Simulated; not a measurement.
A ladder of methods for SiF3 (trifluorosilyl)

The species is SiF3 (4 atoms), meant as a doublet with charge 0. SMILES: `F[Si](F)F`. The coordinates come from a GFN2-xTB relaxation.

```xyz
4

F     0.7879   -0.5090    1.1190
Si   -0.3252    0.2440    0.2689
F    -0.9627   -0.8891   -0.6469
F     0.5001    1.1540   -0.7410
```

Each level gives the energy change with the F1–Si2 bond stretched from 1.590 to 2.385 Å (eV). The values are calculated.

| level | kind | program | value (eV) | less FCI/STO-3G | CPU time (all runs) |
| --- | --- | --- | --- | --- | --- |
| UHF/STO-3G | Hartree–Fock | unnamed code | 1.70 | -0.06 | 0.38 s |
| USVWN5/STO-3G | LDA | unnamed code | 2.58 | +0.82 | 0.97 s |
| UBLYP/STO-3G | GGA | unnamed code | 2.06 | +0.30 | 1.8 s |
| UPBE/STO-3G | GGA | unnamed code | 2.15 | +0.39 | 1.8 s |
| U-r2SCAN/STO-3G | meta-GGA | unnamed code | 2.30 | +0.54 | 4.7 s |
| UBHLYP/STO-3G | global hybrid | unnamed code | 2.33 | +0.57 | 1.9 s |
| U-wB97M-V/STO-3G | range-separated hybrid | unnamed code | 2.48 | +0.72 | 22 s |
| UCCSD/STO-3G | coupled cluster or CI | unnamed code | 1.81 | +0.05 | 0.76 s |
| FCI/STO-3G | exact in the basis | unnamed code | 1.76 | 0.00 | 7.7 s |

FCI/STO-3G is exact within its basis and frozen core, so for wave-function methods in that basis the difference is their error; functionals converge differently with the basis, so for them it is only a difference. The first shape isn't each level's own minimum. The values span 1.70 to 2.58 eV. All rows use very small basis sets, so even the best lies far from the true value. Times are those of the runs behind each value, whatever else they computed, on shared processors: orders of magnitude only.

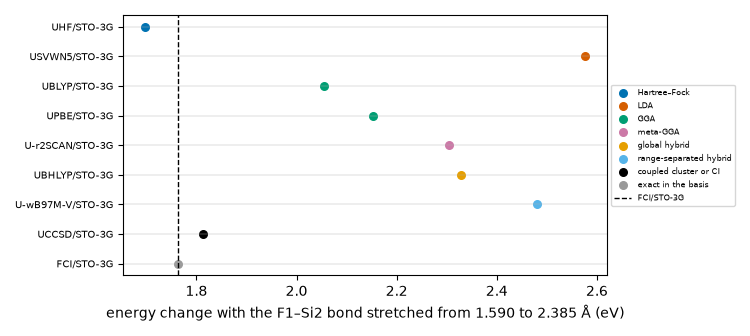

The values of the table, level by level.

Hardware used for the timed run behind this: one thread of AMD EPYC 9R45 (Zen 5). The host was shared with other jobs. The program was a development build.
